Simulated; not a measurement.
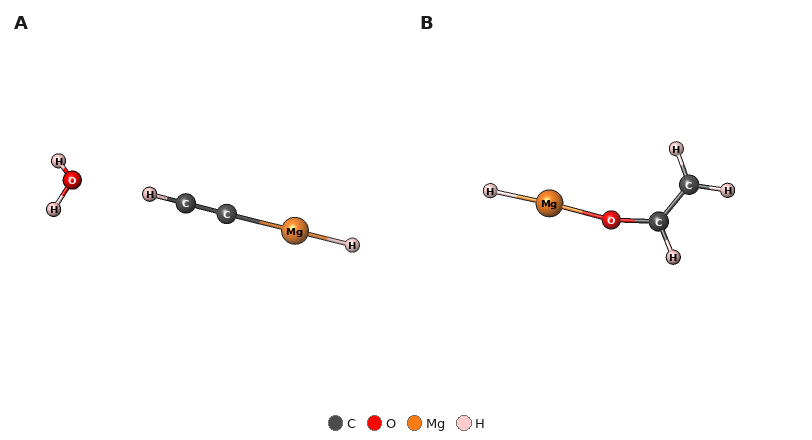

2 stationary structures of one formula. Geometries: PBE0-D4/def2-TZVP. Electronic energies: RHF-CCSD(T) (frozen core)/def2-TZVPP, without zero-point energy. No frequency run is at hand to confirm each as a minimum. Each is one conformer, not always the lowest.

### Which structure is the most stable?

B is lowest (Cs); A lies 1.775 eV above it.

Of two timed runs behind this (CCSD(T)/def2-TZVPP; inputs of 8 atoms), the shorter took 2.6 min of wall time and the longer 2.7 min, on 2 threads of AMD EPYC 7571. The hosts were shared, and the program was a development build.
